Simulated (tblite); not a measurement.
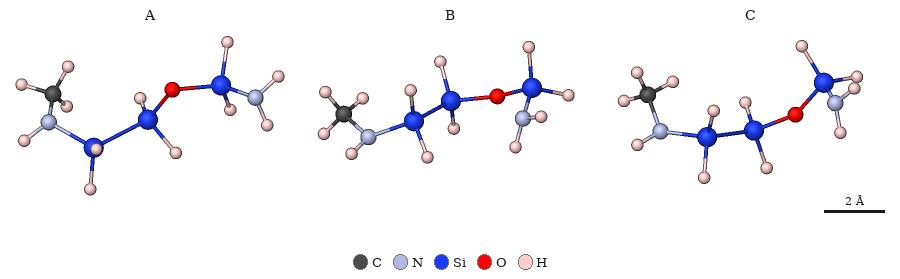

3 geometries from one relaxation of CH₁₂N₂OSi₃, in shuffled order. Style: ball-and-stick. Shown at a tilt.

Computed with GFN2-xTB geometry optimisation, gas phase (tblite). 

> Order the frames from highest to lowest energy.

A, C, B. They are steps 0, 129, 272, at +140.2 kJ/mol, +4.39 kJ/mol relative to the last. The energy falls by 140.2 kJ/mol in 272 geometry steps. The atom that moves furthest after the best rigid fit is an H atom (2.08 Å). By element the largest moves are H 2.08 Å, O 1.78 Å, N 1.30 Å, Si 1.12 Å, C 0.75 Å. Among the contacts that change: Si–Si 2.787 → 3.150 Å, O–Si 1.737 → 1.625 Å, O–Si 1.714 → 1.615 Å, N–Si 1.800 → 1.722 Å. Among the angles between lasting bonds that change: Si–O–Si 107.8° → 152.8°, Si–N–H 106.3° → 118.7°, Si–Si–H 105.9° → 117.5°. Among other motions, groups turn about O–Si by about 180°, O–Si by about 170°, Si–Si by about 95°.
